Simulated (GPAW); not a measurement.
**A GW chain in GPAW: SbAs (buckled honeycomb monolayer)**

Aim: the G0W0 gap of SbAs (buckled honeycomb monolayer) on PBE, step by step.

Calculated with GPAW 26.7.0; PBE and many-body steps on it, plane waves.

## Step 1: Set-up

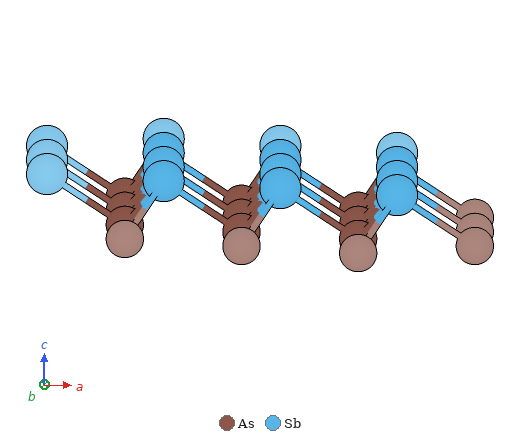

The starting structure, seen nearly edge on (arsenic brown, antimony blue). 3×3×1 cells are drawn. Some periodic images of atoms are drawn too.

The cell holds 2 atoms: 1 As and 1 Sb. Cell: a = 3.721 Å, b = 3.721 Å, c = 12.400 Å, α = 90.0°, β = 90.0°, γ = 120.0°. Vacuum lies along c.

The start is a generated structure, not a measured one. Spin-orbit coupling is left out unless a step names it.

## Step 2: Relaxation

This step: GPAW 26.7.0; DFT, PBE, plane waves, PAW.

A relaxation at this level of theory: leftover forces would pass straight into the levels.

The input, run.py:

```python
import json
import numpy as np
from gpaw.mpi import world
from ase import Atoms
from ase.constraints import FixSymmetry
from ase.filters import FrechetCellFilter
from ase.optimize import BFGS
from gpaw import GPAW, PW, FermiDirac

atoms = Atoms(['As', 'Sb'],
    cell=[[3.7206833685, 0.0000000000, 0.0000000000],
      [-1.8603416843, 3.2222063166, 0.0000000000],
      [0.0000000000, 0.0000000000, 12.4000000000]],
    scaled_positions=[[0.3333333333, 0.6666666667, 0.4430929963],
      [0.6666666667, 0.3333333333, 0.5569070037]],
    pbc=(True, True, False))
atoms.set_constraint(FixSymmetry(atoms))
atoms.calc = GPAW(mode=PW(550),
    xc='PBE',
    kpts={'size': (9, 9, 1), 'gamma': True},
    occupations=FermiDirac(0.02),
    convergence={'density': 1e-5},
    txt='relax.txt')
steps = []
opt = BFGS(FrechetCellFilter(atoms, mask=[1, 1, 0, 0, 0, 1]), logfile='bfgs.log')
opt.attach(lambda: steps.append([atoms.get_potential_energy(), atoms.cell[:], atoms.positions.copy(), atoms.get_forces()]))
converged = opt.run(fmax=0.03, steps=50)
res = {'converged': bool(converged), 'steps': steps, 'cell': atoms.cell[:], 'frac': atoms.get_scaled_positions()}

if world.rank == 0:
    with open('result.json', 'w') as f:
        json.dump(res, f, default=lambda x: x.tolist())
```

The run is started by

```bash
> mpirun -n 4 gpaw python run.py
```

Numbers of over 12 decimals in the logs are rounded to 6 here.

The program printed:

```text
Step     Time          Energy          fmax
BFGS:    0        -8.800287        1.820583
BFGS:    1        -8.919635        0.954294
BFGS:    2        -8.980628        0.250730
[...]
BFGS:    6        -8.987184        0.043881
BFGS:    7        -8.987269        0.006540
```

It took 40 s on 4 MPI ranks of Arm Neoverse V1, shared host; peak memory 0.95 GiB.

Relaxation path:

```tsv
step	energy less that of the first step (eV)	largest force (eV/Å)
1	0.0000	1.8206
2	-0.1193	0.9543
3	-0.1803	0.0195
4	-0.1830	0.1037
5	-0.1845	0.1354
6	-0.1862	0.1077
7	-0.1869	0.0439
8	-0.1870	0.0042
```

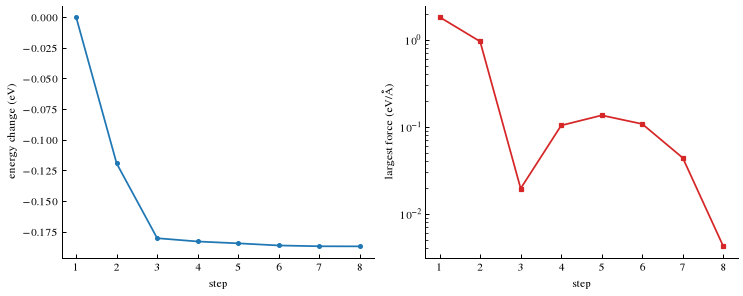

Energy and largest force along the relaxation.

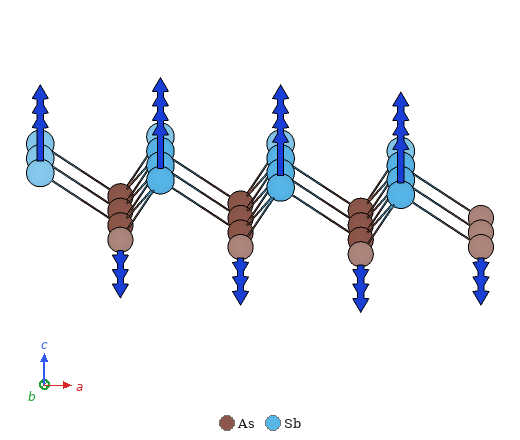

Displacements in the relaxation, exaggerated; the longest in the cell stands for 0.05 Å. 3×3×1 cells are drawn. Some periodic images of atoms are drawn too.

The atoms that moved most (Å):

```tsv
atom	dx	dy	dz	length
As1	0.000	0.000	-0.050	0.050
Sb2	0.000	0.000	0.050	0.050
```

The relaxed structure:

```xyz
2
Lattice="3.8594 0.0000 0.0000 -1.9297 3.3423 0.0000 0.0000 0.0000 12.4000" Properties=species:S:1:pos:R:3
As    0.0000    2.2282    5.4440
Sb    1.9297    1.1141    6.9559
```

## Step 3: Ground state

The ground-state density comes first.

The input, run.py:

```python
import json
import numpy as np
from gpaw.mpi import world
from ase import Atoms
from gpaw import GPAW, PW, FermiDirac

atoms = Atoms(['As', 'Sb'],
    cell=[[3.8593656366, 0.0000000000, 0.0000000000],
      [-1.9296828183, 3.3423086838, 0.0000000000],
      [0.0000000000, 0.0000000000, 12.4000000000]],
    scaled_positions=[[0.3333333333, 0.6666666667, 0.4390348945],
      [0.6666666667, 0.3333333333, 0.5609618137]],
    pbc=(True, True, False))
calc = GPAW(mode=PW(450),
    xc='PBE',
    kpts={'size': (9, 9, 1), 'gamma': True},
    occupations=FermiDirac(0.001),
    nbands=-7,
    convergence={'density': 1e-6, 'bands': -3},
    maxiter=100,
    txt='gs.txt')
atoms.calc = calc
res = {'energy': atoms.get_potential_energy()}
kpts = calc.get_ibz_k_points()
res['kpts'] = kpts
res['eigenvalues'] = [calc.get_eigenvalues(kpt=k) for k in range(len(kpts))]
res['n_electrons'] = calc.get_number_of_electrons()
calc.write('gs.gpw')

if world.rank == 0:
    with open('result.json', 'w') as f:
        json.dump(res, f, default=lambda x: x.tolist())
```

The run is started by

```bash
> mpirun -n 4 gpaw python run.py
```

The program printed:

```text
__  _  _
 | _ |_)|_||  |
 |__||  | ||/\| - 26.7.0

Input parameters:
  mode=PW(ecut=450.000000),
  convergence={'density': 1e-06, 'bands': -3},
  kpts=MonkhorstPack(size=(9, 9, 1), gamma=True),
  maxiter=100,
  nbands=-7,
  occupations=Occupations(name='fermi-dirac', width=0.001, fixmagmom=False),
  xc=XC(name='PBE')
  [... matrices ...]
Diagonalizing LCAO Hamiltonian
Converting LCAO to pw mode

            Sb

        As

Atoms  # Å, Bohr magnetons
|   | symbol |         x |        y |        z |    initial magnetic moments |
| 0 |     As | -0.000000 | 2.228206 | 5.444033 | ( 0.0000,  0.0000,  0.0000) |
| 1 |     Sb |  1.929683 | 1.114103 | 6.955926 | ( 0.0000,  0.0000,  0.0000) |

Unit cell  # Å
| periodic |         x |        y |         z |   lengths |     angles |
|      yes |  3.859366 | 0.000000 |  0.000000 |  3.859366 |  90.000000 |
|      yes | -1.929683 | 3.342309 |  0.000000 |  3.859366 |  90.000000 |
|       no |  0.000000 | 0.000000 | 12.400000 | 12.400000 | 120.000000 |

Number of symmetries: 6
Symmetry operations  # r_c * U_cc + t_c -> r_c
|   | kind |            matrix            |
| 0 |  σ   |  1, 1, 0,  0,-1, 0,  0, 0, 1 |
| 1 |  E   |  1, 0, 0,  0, 1, 0,  0, 0, 1 |
| 2 |  C3  |  0, 1, 0, -1,-1, 0,  0, 0, 1 |
| 3 |  σ   |  0,-1, 0, -1, 0, 0,  0, 0, 1 |
| 4 |  σ   | -1, 0, 0,  1, 1, 0,  0, 0, 1 |
| 5 |  C3  | -1,-1, 0,  1, 0, 0,  0, 0, 1 |

BZ-sampling:
  Number of BZ points: 81
  Number of IBZ points: 12

  Monkhorst-Pack size: [9, 9, 1]
  Monkhorst-Pack shift: [0, 0, 0]

K-points  # in reciprocal-cell coordinates
|     |                                coordinates |     weight |
|   0 | (  0.00000000,   0.00000000,   0.00000000) | 0.01234568 |
|   1 | (  0.11111111,   0.00000000,   0.00000000) | 0.07407407 |
|   2 | (  0.22222222,  -0.11111111,   0.00000000) | 0.07407407 |
|   3 | (  0.22222222,   0.00000000,   0.00000000) | 0.07407407 |
|   4 | (  0.33333333,  -0.11111111,   0.00000000) | 0.14814815 |
|   5 | (  0.33333333,   0.00000000,   0.00000000) | 0.07407407 |
|   6 | (  0.33333333,   0.33333333,   0.00000000) | 0.02469136 |
|   7 | (  0.44444444,  -0.22222222,   0.00000000) | 0.07407407 |
|   8 | (  0.44444444,  -0.11111111,   0.00000000) | 0.14814815 |
|   9 | (  0.44444444,   0.00000000,   0.00000000) | 0.07407407 |
| ... |                                            |            |
|  11 | (  0.44444444,   0.44444444,   0.00000000) | 0.07407407 |

Plane wave coefficients: 3523
Cutoff: 450.000000 eV

Spin-components: 1 (collinear spins)
Bands:           17
Projectors:      11
Spin-degeneracy: 2
Datatype:        complex128

  Storage: CPU
  Wave functions: 11_499_072 bytes (2_874_768 per core)
  Projectors: 14_881_152 bytes (3_720_288 per core)
  [... matrices ...]
Parallelization:
  kpt:    4
  domain: 1
  band:   1

Density:
  Valence electrons: 20.0
  Components: 1
  Grid points: [20 20 63]
  Charge: 0.0  # |e|

Potential:
  Grid points: [20 20 63]

species:
  As:
    name:    Arsenic
    Z:       33.0
    valence: 5
    core:    28
    charge:  0.0  # [|e|]
    compensation charges:
      type: gauss
      rc: 0.33  # [Å]
      lmax: 2
    cutoffs:
      filter: 1.87  # [Å]
      core: 2.96  # [Å]
    projectors
    | kind |    occ | energy [eV] | rcut [Å] |
    |   4s |  2.000 |     -14.487 |    1.058 |
    |   4p |  3.000 |      -5.196 |    1.058 |
    |    s |        |      12.725 |    1.058 |
    |    p |        |      22.016 |    1.058 |
    |    d |        |       0.000 |    1.058 |

    Using partial waves for As as LCAO basis

  Sb:
    name:    Antimony
    Z:       51.0
    valence: 15
    core:    36
    charge:  0.0  # [|e|]
    compensation charges:
      type: gauss
      rc: 0.36  # [Å]
      lmax: 2
    cutoffs:
      filter: 2.23  # [Å]
      core: 2.23  # [Å]
    projectors
    | kind |    occ | energy [eV] | rcut [Å] |
    |   5s |  2.000 |     -12.815 |    1.154 |
    |   5p |  3.000 |      -4.830 |    1.233 |
    |   4d | 10.000 |     -33.514 |    1.196 |
    |    s |        |      14.396 |    1.154 |
    |    p |        |      22.381 |    1.233 |
    |    d |        |      -6.303 |    1.196 |

    Using partial waves for Sb as LCAO basis

Reference energy: -237784.531848  # eV

eigensolver:
  PPCG
  Converge bands: -3
  niter=2

density mixing:
  MSR1-Mixer
  Pratt-step length: 0.05
  Maximum mixing coefficient: 0.75
  Old densities: 10
  SVD Regularization: 0.005
  Good broyden scale: 1.0
  Trust region scale: 1.0
  Backstep threshold: 4.0
  History deletion threshold: 6.0
  Fourier metric: weight=20.0, sigma=0.015

occupation numbers:
  Fermi-Dirac:
    width: 0.0010  # eV

poisson solver:
  ecut: 3600.000000  # eV

xc functional:
  name: PBE with 2 nearest neighbor stencil

Initialization done in: 0.858 s

convergence criteria:
- Maximum integral of absolute [dens]ity change: 1e-06 electrons / valence electron
- Maximum [total energy] change in last 3 cyles: 0.0005 eV / valence electron
- Maximum integral of absolute [eigenst]ate change: 4e-08 eV^2 / valence electron
maximum number of iterations: 100

SCF iterations
|iter     |     time |      energy | eigst |  dens |
|iter:   1|  |   -9.015070 | +1.55 |       |
|iter:   2|  |   -8.999123 | +0.32 | -1.30 |
|iter:   3|  |   -8.971993 | -0.97 | -1.34 |
|iter:   4|  |   -8.945932 | -1.80 | -1.63 |
|iter:   5|  |   -8.946355 | -3.31 | -2.41 |
|iter:   6|  |   -8.946401c| -3.98 | -2.80 |
|iter:   7|  |   -8.946416c| -5.00 | -3.31 |
|iter:   8|  |   -8.946417c| -5.85 | -4.08 |
|iter:   9|  |   -8.946417c| -6.94 | -4.76 |
|iter:  10|  |   -8.946417c| -7.40c| -5.34 |
|iter:  11|  |   -8.946417c| -7.97c| -5.73 |
|iter:  12|  |   -8.946417c| -8.14c| -6.23c|

Converged in 12 steps
SCF loop duration: 3.611 s (0.301 s/step)
Energy contributions relative to reference atoms: (reference = -237784.531848)
  [... matrices ...]
Energy contributions:
  Kinetic:           8.274134
  Coulomb:          -9.621529
  Zero:              0.180836
  External:          0.000000
  Xc:               -7.779857
  Entropy:          -0.000000
  Spinorbit:         0.000000
  ----------------------------
  Free energy:      -8.946417
  Extrapolated:     -8.946417

dipole moment: (0.912038, -0.526571, 0.036732)  # |e|*Ang

Fermi level: -0.612
Eigenvalues  # (at kpt = [0.000, 0.000, 0.000])
| band index |      eig [eV] | occ [0-2] |
|          0 |       -29.984 |     2.000 |
|        ... |               |           |
|          2 |       -29.914 |     2.000 |
|          3 |       -29.914 |     2.000 |
|          4 |       -29.895 |     2.000 |
|          5 |       -13.838 |     2.000 |
|          6 |        -8.195 |     2.000 |
|          7 |        -2.058 |     2.000 |
|          8 |        -1.532 |     2.000 |
|          9 |        -1.532 |     2.000 |
|         10 |         0.213 |     0.000 |
|         11 |         1.790 |     0.000 |
|         12 |         1.790 |     0.000 |
|         13 |         3.129 |     0.000 |
|         14 |         3.495 |     0.000 |
|         15 |         5.845 |     0.000 |
|         16 |         6.822 |     0.000 |

Gap: 1.491 eV
Transition (v -> c):
  (s=0, k=0, n=9, [0.00, 0.00, 0.00]) -> (s=0, k=5, n=10, [0.33, 0.00, 0.00])
Direct/indirect transitions are different
Direct gap: 1.745 eV
Transition at: (s=0, k=0, n=9, [0.00, 0.00, 0.00])
vacuum-level: 3.626  # V
# Writing to gs.gpw (mode='')
  [... matrices ...]
```

It took 6.3 s on 4 MPI ranks; peak memory 0.72 GiB; 25 s of CPU time.

This step gave:

```
total energy               : -8.946 eV
gap                        : 1.491 eV
k of the valence top       : 0, 0, 0
k of the conduction bottom : 0.3333, 0, 0
least direct gap           : 1.745 eV
```

The gap is indirect, with the least direct gap 0.25 eV higher.

## Step 4: Empty states on the mesh, 6×6×1 mesh, 269 bands

The sums over transitions need many empty states on a uniform mesh; this step solves for them.

The input, run.py:

```python
import json
import numpy as np
from gpaw.mpi import world
from gpaw import GPAW

calc = GPAW('gs.gpw').fixed_density(kpts={'size': (6, 6, 1), 'gamma': True},
    parallel={'domain': 1, 'band': 1},
    txt='nscf.txt')
calc.diagonalize_full_hamiltonian(nbands=269)
calc.write('full.gpw', mode='all')
res = {}
kpts = calc.get_ibz_k_points()
res['kpts'] = kpts
res['eigenvalues'] = [calc.get_eigenvalues(kpt=k) for k in range(len(kpts))]
res['n_electrons'] = calc.get_number_of_electrons()

if world.rank == 0:
    with open('result.json', 'w') as f:
        json.dump(res, f, default=lambda x: x.tolist())
```

The run is started by

```bash
> mpirun -n 4 gpaw python run.py
```

The program printed:

```text
Diagonalizing LCAO Hamiltonian
Converting LCAO to pw mode
convergence criteria:
- Maximum integral of absolute [eigenst]ate change: 4e-08 eV^2 / valence electron
maximum number of iterations: 100

SCF iterations
|iter     |     time |      energy | eigst |  dens |
|iter:   1|  |             | +1.63 |       |
|iter:   2|  |             | +0.32 |       |
|iter:   3|  |             | -0.53 |       |
[...]
|iter:  11|  |             | -6.47 |       |
|iter:  12|  |             | -7.16 |       |
|iter:  13|  |             | -7.78c|       |
SCF steps: 13
  __  _  _
 | _ |_)|_||  |
 |__||  | ||/\| - 26.7.0

Input parameters:
  mode=PW(ecut=450.000000),
  convergence={'density': 1e-06, 'bands': -3},
  gpts=array([20, 20, 63]),
  kpts=MonkhorstPack(size=(6, 6, 1), gamma=True),
  maxiter=100,
  nbands=17,
  occupations=Occupations(name='fermi-dirac', width=0.001, fixmagmom=False),
  parallel={'domain': 1, 'band': 1},
  xc=XC(name='PBE')
Matrix size: 3523x3523
# Writing to full.gpw (mode='all')
  [... matrices ...]

timing:  # [seconds]
  Total: 75.531  # ━━━━━━━━━━━━━━━━━━━━━━━━━━━━━━━━━━━━━━━━━━━━━━━━━━━━━━━━━━
```

Run time: 80 s. Hardware: 4 MPI ranks; peak memory 4.1 GiB.

Numbers from this step:

- gap: 1.491 eV
- k of the valence top: 0, 0, 0
- k of the conduction bottom: 0.3333, 0, 0
- least direct gap: 1.745 eV
- k points computed: 7
- lowest point of the top converged band, above the valence top: 78.2224 eV

On this mesh the gap is 1.491 eV.

(Part 1 of 2 ends here.)

[Paths, hosts, dates, memory and timing lines, banners, echoed tables and standing remarks are left out of the program output.]

[Logs are printed without paths, hosts, clocks, repeated set-up lines and the standing remarks that a program may print on its own settings, such as how far it seeks lower states.]

[Runs of the session that timed out or met a known fault of the program may be left out.]

[Hosts, paths, dates, database ids (printed as entryN), source tags and the programs' standing remarks are cut or masked in the printed files.]
